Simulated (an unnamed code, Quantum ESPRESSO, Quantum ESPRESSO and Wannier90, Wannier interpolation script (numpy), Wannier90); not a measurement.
# Spin Hall response of 1T WTe2 monolayer

Wanted: a Wannier model of 1T WTe2 monolayer with spin–orbit coupling and its spin Hall conductivity.

Method: PBE, plane waves, spinors with spin–orbit coupling; Wannier interpolation, in Quantum ESPRESSO and Wannier90.

## Step 1: The structure

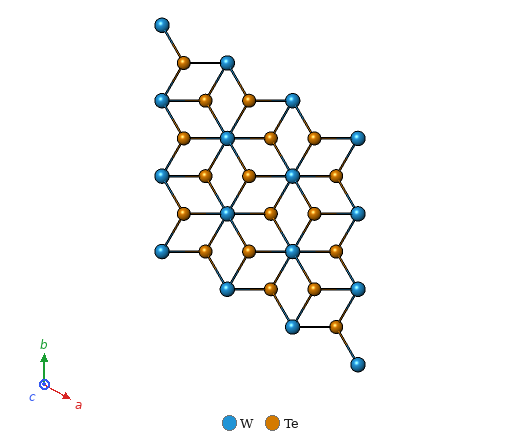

Start, viewed from above; tungsten blue, tellurium orange. 3×3×1 cells are drawn. Some periodic images of atoms are drawn too.

The cell holds 3 atoms: 1 W and 2 Te. Its edges and angles: a = 4.116 Å, b = 4.116 Å, c = 16.460 Å, α = 90.0°, β = 90.0°, γ = 120.0°. own sheet built from covalent radii, 13 A of vacuum; start for a relaxation. Vacuum lies along c.

 

## Step 2: Coarse relaxation

The built sheet is only a guess, so atoms and in-plane cell are relaxed first, cheaply: no spin–orbit coupling and a coarse mesh. The height of the cell is held.

input.yaml reads:

```yaml
crystal:
  lattice:
    - [4.116, 0.0, 0.0]
    - [-2.058, 3.564561, 0.0]
    - [0.0, 0.0, 16.46]
  atoms:
    - { symbol: W, position: [0.0, 0.0, 0.5] }
    - { symbol: Te, position: [0.33333333, 0.66666667, 0.60516556] }
    - { symbol: Te, position: [0.66666667, 0.33333333, 0.39483444] }
kpoints:
  mp_grid: { grid: [5, 5, 1] }
scf:
  occupations: { method: fermi_dirac, width: 0.05 }
  max_iter: 100
hamiltonian:
  xc: pbe
relax:
  adjacent_minimum: "off"
  f_tol: 0.05
  max_steps: 40
  cell: { fix: [c, alpha, beta] }
```

Started as:

```console
dft run input.yaml --threads 4 --pin off --max-ram 10240MiB --backend cpu --events-out ev --progress --plain --runs-dir out
```

Numbers of over 12 decimals in the logs are rounded to 6 here.

What it wrote:

```text
Engine: dft, aarch64-unknown-linux-gnu
Pseudopotentials: kind: paw
Pseudopotential: W, paw, valence charge 14, recommended cutoff 420 eV (normal), W.paw
Pseudopotential: Te, paw, valence charge 16, recommended cutoff 420 eV (normal), Te.paw
Functional definition: PBE
  parameter kappa = 0.804
  parameter beta = 0.066725
  exchange = pbe_x(kappa = kappa, mu = beta*pi^2/3)
[...]
F+E_penalty+E_count = -24344.37870706 eV   max|allowed force component| = 9.502e-4 eV/Å   (the final SCF, on the basis selected at the relaxed cell)
  cell:  # Å, volume = 178.6023 Å³
    - [3.539674, 0, 0]
    - [-1.769837, 3.065447, 0]
    - [0, 0, 16.46]
  atoms:
    - { symbol: W, position: [0, 0, 0.5] }
    - { symbol: Te, position: [0.333333, 0.666667, 0.611681] }
    - { symbol: Te, position: [0.666667, 0.333333, 0.388319] }
[key lines of the parts left out:]
SCF converged after 7 iterations
Free energy (F): -24344.378707 eV
Fermi energy:    3.223880 eV
P = ⅓ Tr σ = -0.0073 GPa (-0.073 kbar)
```

The job ended after 3.9 s (4 threads of Arm Neoverse V2, shared host; peak memory 0.52 GiB; 13 s of CPU time).

Relaxation path:

| step | energy less that of the first step (eV) | largest force component (eV/Å) | pressure (GPa) | volume (Å³) |
| --- | --- | --- | --- | --- |
| 1 | 0.0000 | 1.5098 | -4.77 | 241.50 |
| 2 | -0.5858 | 0.7453 | -0.67 | 225.30 |
| 3 | -1.0090 | 0.3390 | -0.77 | 202.63 |
| 4 | -1.2017 | 0.0154 | -0.23 | 181.70 |
| 5 | -1.2052 | 0.0035 | 0.13 | 177.22 |
| 6 | -1.2059 | 0.0001 | 0.00 | 178.60 |
| 7* | -1.2033 | 0.0009 | -0.01 | 178.60 |

Relaxation steps marked * repeat the geometry before them on a plane-wave basis chosen anew for their cell, so energy and pressure can jump there.

The run keeps the 12 symmetry operations that it works with, so distortions that break them were not tested.

| cell as run | before | after | change |
| --- | --- | --- | --- |
| a (Å) | 4.116 | 3.540 | -14.0 % |
| b (Å) | 4.116 | 3.540 | -14.0 % |

The atoms that moved most (Å, along periodic axes as changes of fractional coordinates times the final cell, across vacuum about the mean position):

| atom | dx | dy | dz | length |
| --- | --- | --- | --- | --- |
| Te2 | 0.000 | 0.000 | 0.107 | 0.107 |
| Te3 | 0.000 | 0.000 | -0.107 | 0.107 |

The relaxed structure:

```xyz
3
Lattice="3.5397 0.0000 0.0000 -1.7698 3.0654 0.0000 0.0000 0.0000 16.4600" Properties=species:S:1:pos:R:3
W     0.0000    0.0000    8.2300
Te    0.0000    2.0436   10.0683
Te    1.7698    1.0218    6.3917
```

## Step 3: Relaxation

A finer mesh and a tighter force limit finish the relaxation; a new start also renews the basis for the changed cell.

input.yaml reads:

```yaml
crystal:
  lattice:
    - [3.5396738197, 0.0, 0.0]
    - [-1.7698369098, 3.065447449, 0.0]
    - [0.0, 0.0, 16.46]
  atoms:
    - { symbol: W, position: [0.0, 0.0, 0.5] }
    - { symbol: Te, position: [0.3333333333, 0.6666666667, 0.6116809802] }
    - { symbol: Te, position: [0.6666666667, 0.3333333333, 0.3883190198] }
kpoints:
  mp_grid: { grid: [8, 8, 1] }
scf:
  occupations: { method: fermi_dirac, width: 0.05 }
  max_iter: 100
hamiltonian:
  xc: pbe
relax:
  adjacent_minimum: "off"
  f_tol: 0.01
  max_steps: 60
  cell: { fix: [c, alpha, beta] }
```

What it wrote:

```text
[...]
Crystal: 3 atoms, lattice volume = 178.602 Å³
Basis set: ecut = 420 eV, 3457 PW (Γ), exchange–correlation on 48×48×240 points (8 copies of the dense FFT grid, shifted against one another)
Bands: 28, of which v1, the nominal top of the filled ones, is band 23 counted from 1 (22 counted from 0)
Symmetry: 12 space group operations
[...]
k-points: 10 of 64
[...]
0.000000      -0.000000      -0.008854
  P = ⅓ Tr σ = -0.0026 GPa (-0.026 kbar)
--- Relaxed structure (4 steps of the walk, 3 accepted, 1 SCFs on fresh bases) ---
[...]
cell:  # Å, volume = 176.0144 Å³
    - [3.513936, -2.8657616636477587e-11, 0]
    - [-1.756968, 3.043158, 0]
    - [0, 0, 16.46]
  atoms:
    - { symbol: W, position: [0, 0, 0.500000] }
    - { symbol: Te, position: [0.333333, 0.666667, 0.613064] }
    - { symbol: Te, position: [0.666667, 0.333333, 0.386936] }
[key lines of the parts left out:]
SCF converged after 4 iterations
Free energy (F): -24344.361424 eV
Fermi energy:    3.474914 eV
```

Elapsed: 3 s, on 4 threads; peak memory 0.48 GiB.

Relaxation path:

| step | energy less that of the first step (eV) | largest force component (eV/Å) | pressure (GPa) | volume (Å³) |
| --- | --- | --- | --- | --- |
| 1 | 0.0000 | 0.1025 | 0.05 | 178.60 |
| 2 | 0.0006 | 0.2163 | -0.48 | 175.95 |
| 3 | -0.0031 | 0.0040 | -0.05 | 176.81 |
| 4 | -0.0034 | 0.0026 | 0.00 | 176.01 |
| 5* | -0.0031 | 0.0026 | 0.00 | 176.01 |

Relaxation steps marked * repeat the geometry before them on a plane-wave basis chosen anew for their cell, so energy and pressure can jump there. Relaxation step 2 was tried and not accepted.

Forces are held to the 12 operations that the run works with; a distortion that breaks them can't arise in this run.

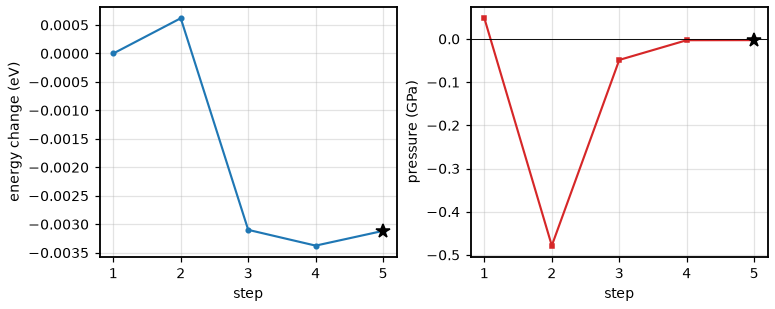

Energy and pressure along the relaxation. Stars mark steps on a basis chosen anew.

| cell as run | before | after | change |
| --- | --- | --- | --- |
| a (Å) | 3.540 | 3.514 | -0.7 % |
| b (Å) | 3.540 | 3.514 | -0.7 % |

The atoms that moved most (Å, along periodic axes as changes of fractional coordinates times the final cell, across vacuum about the mean position):

| atom | dx | dy | dz | length |
| --- | --- | --- | --- | --- |
| Te3 | 0.000 | 0.000 | -0.023 | 0.023 |
| Te2 | 0.000 | 0.000 | 0.023 | 0.023 |

The relaxed structure:

```cif
data_structure
_symmetry_space_group_name_H-M 'P 1'
_symmetry_Int_Tables_number 1
_cell_length_a 3.5139
_cell_length_b 3.5139
_cell_length_c 16.4600
_cell_angle_alpha 90.000
_cell_angle_beta 90.000
_cell_angle_gamma 120.000
_cell_volume 176.01
loop_
_atom_site_label
_atom_site_type_symbol
_atom_site_fract_x
_atom_site_fract_y
_atom_site_fract_z
_atom_site_occupancy
W1 W 0.00000 0.00000 0.50000 1
Te2 Te 0.33333 0.66667 0.61306 1
Te3 Te 0.66667 0.33333 0.38694 1
```

The relaxations use PAW potentials, the runs below norm-conserving ones.

## Step 4: The state with spin–orbit coupling

A spin Hall current needs spin–orbit coupling here, so the states are spinors from the start. The run fixes the density and the energy scale for the windows of the Wannier step.

scf.in reads:

```
&control
  calculation = 'scf', prefix = 'w', outdir = './tmp', pseudo_dir = './pseudo'
/
&system
  ibrav = 0, nat = 3, ntyp = 2
  ecutwfc = 68
  occupations = 'smearing', smearing = 'fd', degauss = 0.003675
  nbnd = 59
  noncolin = .true., lspinorb = .true.
/
&electrons
  conv_thr = 1e-09, mixing_beta = 0.4, mixing_mode = 'plain', electron_maxstep = 100
/
CELL_PARAMETERS angstrom
 3.51393586 -0.00000000 0.00000000
 -1.75696793 3.04315772 -0.00000000
 0.00000000 -0.00000000 16.46000000
ATOMIC_SPECIES
 W 1.0 W.upf
 Te 1.0 Te.upf
ATOMIC_POSITIONS crystal
 W -0.00000000 -0.00000000 0.50000000
 Te 0.33333333 0.66666667 0.61306432
 Te 0.66666667 0.33333333 0.38693568
K_POINTS automatic
 7 7 1 0 0 0
```

Started as:

```console
OMP_NUM_THREADS=1 mpirun -n 4 pw.x -nk 4 -in scf.in > scf.out
```

What it wrote:

```text
Program PWSCF v.7.5 starts

     Parallel version (MPI & OpenMP), running on       4 processor cores
     Number of MPI processes:                 4
     Threads/MPI process:                     1

     MPI processes distributed on     1 nodes
     28823 MiB available memory on the printing compute node when the environment starts

     Current dimensions of program PWSCF are:
     Max number of different atomic species (ntypx) = 10
     Max number of k-points (npk) =  40000
     Max angular momentum in pseudopotentials (lmaxx) =  4
     Message from routine setup:
     using ibrav=0 with symmetry is DISCOURAGED, use correct ibrav instead

     K-points division:     npool     =       4
     Subspace diagonalization in iterative solution of the eigenvalue problem:
     a serial algorithm will be used

     bravais-lattice index     =            0
     lattice parameter (alat)  =       6.6404  a.u.
     unit-cell volume          =    1187.8038 (a.u.)^3
     number of atoms/cell      =            3
     number of atomic types    =            2
     number of electrons       =        46.00
     number of Kohn-Sham states=           59
     kinetic-energy cutoff     =      68.0000  Ry
     charge density cutoff     =     272.0000  Ry
     scf convergence threshold =      1.0E-09
     mixing beta               =       0.4000
     number of iterations used =            8  plain     mixing
     Exchange-correlation= PBE
                           (   1   4   3   4   0   0   0)
     Non magnetic calculation with spin-orbit

     celldm(1)=   6.640376  celldm(2)=   0.000000  celldm(3)=   0.000000
     celldm(4)=   0.000000  celldm(5)=   0.000000  celldm(6)=   0.000000

     crystal axes: (cart. coord. in units of alat)
               a(1) = (   1.000000  -0.000000   0.000000 )
               a(2) = (  -0.500000   0.866025  -0.000000 )
               a(3) = (   0.000000  -0.000000   4.684206 )

     reciprocal axes: (cart. coord. in units 2 pi/alat)
               b(1) = (  1.000000  0.577350  0.000000 )
               b(2) = (  0.000000  1.154701  0.000000 )
               b(3) = (  0.000000  0.000000  0.213483 )

     PseudoPot. # 1 for W  read from file:
     ./pseudo/W.upf
     Pseudo is Norm-conserving + core correction, Zval = 14.0

     PseudoPot. # 2 for Te read from file:
     ./pseudo/Te.upf
     Pseudo is Norm-conserving + core correction, Zval = 16.0

     atomic species   valence    mass     pseudopotential
     W                14.00     1.00000     W ( 1.00)
     Te               16.00     1.00000     Te( 1.00)

     12 Sym. Ops., with inversion, found

   Cartesian axes

     site n.     atom                  positions (alat units)
         1        W      tau(   1) = (   0.0000000   0.0000000   2.3421031  )
         2        Te     tau(   2) = (  -0.0000000   0.5773503   2.8717197  )
         3        Te     tau(   3) = (   0.5000000   0.2886751   1.8124865  )

     number of k points=     8  Fermi-Dirac smearing, width (Ry)=  0.0037
                       cart. coord. in units 2pi/alat
        k(    1) = (   0.0000000   0.0000000   0.0000000), wk =   0.0204082
        k(    2) = (   0.0000000   0.1649572   0.0000000), wk =   0.1224490
        k(    3) = (   0.0000000   0.3299144   0.0000000), wk =   0.1224490
        k(    4) = (   0.0000000   0.4948717   0.0000000), wk =   0.1224490
        k(    5) = (   0.1428571   0.2474358   0.0000000), wk =   0.1224490
        k(    6) = (   0.1428571   0.4123930   0.0000000), wk =   0.2448980
        k(    7) = (   0.1428571   0.5773503   0.0000000), wk =   0.1224490
        k(    8) = (   0.2857143   0.4948717   0.0000000), wk =   0.1224490

     Dense  grid:    89929 G-vectors     FFT dimensions: (  36,  36, 180)

     Initial potential from superposition of free atoms

     starting charge      45.9990, renormalised to      46.0000

     negative rho (up, down):  3.895E-05 0.000E+00
     Starting wfcs are   56 randomized atomic wfcs +    3 random wfcs

     Self-consistent Calculation

     iteration #  1     ecut=    68.00 Ry     beta= 0.40
     Davidson diagonalization with overlap
     ethr =  1.00E-02,  avg # of iterations =  6.2

     Threshold (ethr) on eigenvalues was too large:
     Diagonalizing with lowered threshold

     Davidson diagonalization with overlap
     ethr =  3.55E-04,  avg # of iterations =  4.0

     negative rho (up, down):  2.084E-05 0.000E+00

     total energy              =    -571.14432390 Ry
     estimated scf accuracy    <       0.17089956 Ry

     iteration #  2     ecut=    68.00 Ry     beta= 0.40
     Davidson diagonalization with overlap
     ethr =  3.72E-04,  avg # of iterations =  6.6

     negative rho (up, down):  1.137E-05 0.000E+00

     total energy              =    -571.14117456 Ry
     estimated scf accuracy    <       0.59461398 Ry

     [... further iterations left out ...]

     iteration #  9     ecut=    68.00 Ry     beta= 0.40
     Davidson diagonalization with overlap
     ethr =  2.54E-10,  avg # of iterations =  2.5

     total energy              =    -571.20787177 Ry
     estimated scf accuracy    <          7.8E-09 Ry

     iteration # 10     ecut=    68.00 Ry     beta= 0.40
     Davidson diagonalization with overlap
     ethr =  1.70E-11,  avg # of iterations =  2.6

     End of self-consistent calculation

          k = 0.0000 0.0000 0.0000 ( 11235 PWs)   bands (ev):

   -70.8312 -70.8312 -42.2426 -42.2426 -34.6230 -34.6230 -34.6176 -34.6176
   -34.5742 -34.5742 -34.5736 -34.5736 -33.1704 -33.1704 -33.1642 -33.1642
   -33.1516 -33.1516 -33.1251 -33.1251 -33.1090 -33.1090 -33.1075 -33.1075
   -32.4551 -32.4551 -32.4172 -32.4172 -10.1123 -10.1123  -9.1045  -9.1045
    -2.7419  -2.7419   0.4927   0.4927   0.8934   0.8934   0.8940   0.8940
     2.2000   2.2000   2.9752   2.9752   2.9788   2.9788   4.3170   4.3170
     5.1407   5.1407   6.7248   6.7248   6.9035   6.9035   7.3131   7.3131
     7.4952   7.4952   8.2905

          k = 0.0000 0.1650 0.0000 ( 11267 PWs)   bands (ev):

   -70.8305 -70.8305 -42.2463 -42.2463 -34.6210 -34.6210 -34.6173 -34.6173
   -34.5766 -34.5766 -34.5726 -34.5726 -33.1709 -33.1709 -33.1620 -33.1620
   -33.1494 -33.1494 -33.1287 -33.1287 -33.1084 -33.1084 -33.1065 -33.1065
   -32.4536 -32.4536 -32.4315 -32.4315  -9.8027  -9.8027  -8.9143  -8.9143
    -2.3784  -2.3784  -0.2446  -0.2446   0.9798   0.9798   1.1115   1.1115
     1.7825   1.7825   2.4375   2.4375   2.5917   2.5917   4.0962   4.0962
     4.9433   4.9433   5.9040   5.9040   6.8913   6.8913   7.1392   7.1392
     7.7129   7.7129   8.6554

          k = 0.0000 0.3299 0.0000 ( 11271 PWs)   bands (ev):

   -70.8290 -70.8290 -42.2547 -42.2547 -34.6173 -34.6173 -34.6153 -34.6153
   -34.5802 -34.5802 -34.5721 -34.5721 -33.1720 -33.1720 -33.1574 -33.1574
   -33.1464 -33.1464 -33.1322 -33.1322 -33.1092 -33.1092 -33.1036 -33.1036
   -32.4897 -32.4897 -32.4242 -32.4242  -8.9629  -8.9629  -8.4056  -8.4056
    -1.5955  -1.5955  -1.0464  -1.0464  -0.7244  -0.7244   0.8261   0.8261
     1.1148   1.1148   1.9480   1.9480   2.4210   2.4210   4.0701   4.0701
     4.7404   4.7404   5.7931   5.7931   6.7470   6.7470   7.8354   7.8354
     8.3160   8.3160   8.8803

          k = 0.0000 0.4949 0.0000 ( 11261 PWs)   bands (ev):

   -70.8277 -70.8277 -42.2615 -42.2615 -34.6169 -34.6169 -34.6112 -34.6112
   -34.5830 -34.5830 -34.5720 -34.5720 -33.1732 -33.1732 -33.1545 -33.1545
   -33.1474 -33.1474 -33.1272 -33.1272 -33.1123 -33.1123 -33.1011 -33.1011
[...]
7.9466   7.9466   8.9455

          k = 0.1429 0.2474 0.0000 ( 11237 PWs)   bands (ev):

[...]
8.4510   8.4510   9.1454

          k = 0.1429 0.4124 0.0000 ( 11227 PWs)   bands (ev):

[...]
0.5339   0.5339   1.1210   1.1210   3.0277   3.0277   3.8985   3.8985
     4.9248   4.9248   5.3230   5.3230   6.7841   6.7841   7.9678   7.9678
     8.7524   8.7524   9.3531

          k = 0.1429 0.5774 0.0000 ( 11272 PWs)   bands (ev):

   -70.8274 -70.8274 -42.2633 -42.2633 -34.6170 -34.6170 -34.6098 -34.6098
   -34.5823 -34.5823 -34.5735 -34.5735 -33.1743 -33.1743 -33.1545 -33.1545
   -33.1437 -33.1437 -33.1264 -33.1264 -33.1152 -33.1152 -33.1010 -33.1010
   -32.5275 -32.5275 -32.4156 -32.4156  -7.8461  -7.8461  -7.5210  -7.5210
    -2.9679  -2.9679  -1.7513  -1.7513  -0.4193  -0.4193   0.0325   0.0325
     0.3772   0.3772   0.9120   0.9120   2.8506   2.8506   4.5056   4.5056
     4.9056   4.9056   5.7106   5.7106   6.1247   6.1247   7.9220   7.9220
     8.2832   8.2832   9.9664

          k = 0.2857 0.4949 0.0000 ( 11233 PWs)   bands (ev):

   -70.8272 -70.8272 -42.2642 -42.2642 -34.6172 -34.6172 -34.6090 -34.6090
   -34.5802 -34.5802 -34.5757 -34.5757 -33.1752 -33.1752 -33.1541 -33.1541
   -33.1397 -33.1397 -33.1277 -33.1277 -33.1174 -33.1174 -33.1011 -33.1011
   -32.5225 -32.5225 -32.4229 -32.4229  -7.6315  -7.6315  -7.5688  -7.5688
    -2.3004  -2.3004  -1.6083  -1.6083  -1.0112  -1.0112  -0.3542  -0.3542
     0.1596   0.1596   0.3577   0.3577   3.5300   3.5300   3.8077   3.8077
     4.7033   4.7033   5.4449   5.4449   6.8687   6.8687   7.2771   7.2771
     9.0455   9.0455   9.6185

     the Fermi energy is     3.6601 ev

!    total energy              =    -571.20787177 Ry
     estimated scf accuracy    <          2.7E-10 Ry
     smearing contrib. (-TS)   =      -0.00050910 Ry
     internal energy E=F+TS    =    -571.20736267 Ry

     The total energy is F=E-TS. E is the sum of the following terms:
     one-electron contribution =   -1742.13945412 Ry
     hartree contribution      =     873.65067195 Ry
     xc contribution           =    -131.70966252 Ry
     ewald contribution        =     428.99108201 Ry

     convergence has been achieved in  10 iterations

     XML data file, charge density, pseudopotentials, collected wavefunctions

     Called by init_run:

     Called by electrons:

     Called by c_bands:

     Called by *egterg:

     Called by h_psi:

     General routines

     Parallel routines

=------------------------------------------------------------------------------=
   JOB DONE.
=------------------------------------------------------------------------------=
```

Numbers from this step:

- Fermi energy: 3.660 eV

The run, held to time reversal, converged; its Fermi energy lies at 3.66 eV on this program's zero.

## Step 5: States along a path

A path that lies mostly off the mesh serves as the test of the interpolation.

bands.in reads:

```
&control
  calculation = 'bands', prefix = 'w', outdir = './tmp', pseudo_dir = './pseudo', verbosity = 'low'
/
&system
  ibrav = 0, nat = 3, ntyp = 2
  ecutwfc = 68
  occupations = 'smearing', smearing = 'fd', degauss = 0.003675
  nbnd = 59
  noncolin = .true., lspinorb = .true.
/
&electrons
  conv_thr = 1e-09, mixing_beta = 0.4, mixing_mode = 'plain', electron_maxstep = 100, diago_full_acc = .true.
/
CELL_PARAMETERS angstrom
 3.51393586 -0.00000000 0.00000000
 -1.75696793 3.04315772 -0.00000000
 0.00000000 -0.00000000 16.46000000
ATOMIC_SPECIES
 W 1.0 W.upf
 Te 1.0 Te.upf
ATOMIC_POSITIONS crystal
 W -0.00000000 -0.00000000 0.50000000
 Te 0.33333333 0.66666667 0.61306432
 Te 0.66666667 0.33333333 0.38693568
K_POINTS crystal_b
4
 0.00000000 0.00000000 0.00000000 10
 0.50000000 0.00000000 0.00000000 10
 0.33333333 0.33333333 -0.00000000 10
 0.00000000 0.00000000 0.00000000 10
```

Started as:

```console
OMP_NUM_THREADS=1 mpirun -n 4 pw.x -nk 4 -in bands.in > bands.out
```

What it wrote:

```text
     [... lines left out ...]
Program PWSCF v.7.5 starts
     [... lines left out ...]
     number of atoms/cell      =            3
     [... lines left out ...]
     number of electrons       =        46.00
     number of Kohn-Sham states=           59
     kinetic-energy cutoff     =      68.0000  Ry
     charge density cutoff     =     272.0000  Ry
     [... lines left out ...]
     12 Sym. Ops., with inversion, found
     [... lines left out ...]
     number of k points=    31  Fermi-Dirac smearing, width (Ry)=  0.0037
     [... lines left out ...]
```

Hardware: 4 MPI ranks.

(Part 1 of 3 ends here.)

[Logs and program files are shortened in this print: banners, set-up blocks, solver, clock and traceback lines can be left out without a mark of their own.]

[Logs are printed without paths, hosts, clocks, repeated set-up lines and the standing remarks that a program may print on its own settings, such as how far it seeks lower states.]

[Hosts, paths, dates, database ids (printed as entryN), source tags and the programs' standing remarks are cut or masked in the printed files.]

[Where a cell is said to come from a database of computed structures, the database is the Materials Project.]

[Lattice constants of own cells that a recipe calls measured were typed without a cited source.]
